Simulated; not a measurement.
# Run report: C3H7NSi, single-point calculation

The run: single-point calculation of C3H7NSi. Method and program: NEVPT4/MIDI, RHF, dkh2.

The geometry comes from this level: PBE0-D4/def2-TZVP.

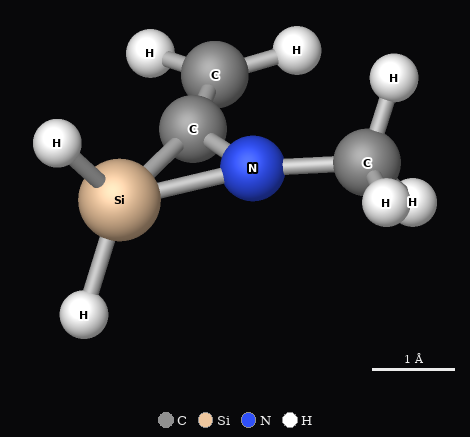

*The structure (ball-and-stick view, seen at a tilt).*

**Input file**
```yaml
crystal:
  periodic: [false, false, false]
  atoms:
    - {symbol: C, position_ang: [0.390500, 0.795000, 1.756900]}
    - {symbol: C, position_ang: [0.088300, -0.157800, 0.879600]}
    - {symbol: Si, position_ang: [-0.330500, -1.772800, 0.174100]}
    - {symbol: N, position_ang: [-0.096000, -0.223000, -0.492800]}
    - {symbol: C, position_ang: [-0.014100, 0.813100, -1.472900]}
    - {symbol: H, position_ang: [0.560200, 1.820600, 1.444700]}
    - {symbol: H, position_ang: [0.474500, 0.565100, 2.809700]}
    - {symbol: H, position_ang: [-1.698900, -2.342200, 0.222000]}
    - {symbol: H, position_ang: [0.678400, -2.829900, -0.077800]}
    - {symbol: H, position_ang: [0.985200, 1.263500, -1.482600]}
    - {symbol: H, position_ang: [-0.740300, 1.607200, -1.263800]}
    - {symbol: H, position_ang: [-0.220500, 0.406200, -2.463100]}
basis:
  gaussian:
    orbitals: MIDI.json
    fitting: {mean_field: def2-universal-jkfit}
accuracy: low
hamiltonian:
  pseudopotentials: {relativity: dkh2}
correlation:
  method: fic_nevpt4_sd
  active_space: {window: {electrons: 6, orbitals: 4}}
```

Launch command:
```bash
dft run job.yaml --threads 1 --pin off --max-ram 2610MiB --events-out events.jsonl --progress --plain --runs-dir runs
```

**The program's output**
```
Error: YAML parse error: error: line 22 column 34: unknown variant `dkh2`, expected one of scalar, none
  --> <input>:22:34
   |
20 | accuracy: low
21 | hamiltonian:
22 |   pseudopotentials: {relativity: dkh2}
   |                                  ^ unknown variant `dkh2`, expected one of scalar, none
23 | correlation:
24 |   method: fic_nevpt4_sd
   |
```

**What the run reported**

| quantity | value |
| --- | --- |
| outcome | refused by the program |
| hardware | 1 thread of Arm Neoverse V1, 24 GiB of memory available, shared host |

**Diagnosis**

Some settings of this run were drawn to be unusual or wrong (relativity set to dkh2 (from default)). The program refused the input: “YAML parse error: error: line 22 column 34: unknown variant `dkh2`, expected one of scalar, none --> <input>:22:34 | 20 | accuracy: low 21 | hamiltonian: 22 | pseudopotentials: {relativity: dkh2} | ^ unknown variant `dkh2`, expected one of scalar, none 23 | correlation: 24 | method: fic_nevpt4_sd |” The input asks for low accuracy.

Cost: the run behind this (12 atoms in its input) lasted 0.02 s of wall time on one thread of Arm Neoverse V1. The machine was shared, so the time is rough. The program was a development build.
